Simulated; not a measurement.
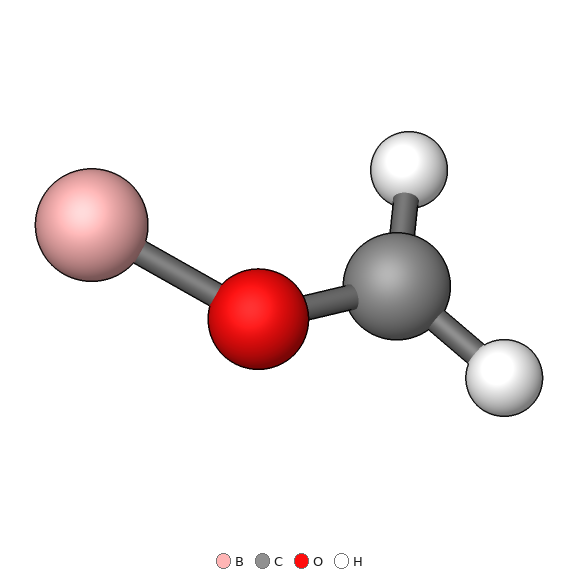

State: charge +1, singlet. Computed geometry: PBE0-D4/def2-TZVP optimisation. No frequency run is at hand to confirm it as a minimum. Method: RKS PBE0-D4/def2-TZVPP.

Computed properties:

The species is CH2BO(+).
- HOMO energy (Kohn–Sham orbital): −14.01 eV
- LUMO energy (Kohn–Sham orbital): −10.70 eV
- HOMO–LUMO gap: 3.30 eV

Cost: the PBE0-D4/def2-TZVPP run behind this (5 atoms in its input) needed 0.9 s of wall time on 2 threads of Arm Neoverse V1. The host was shared, and the program was a development build.
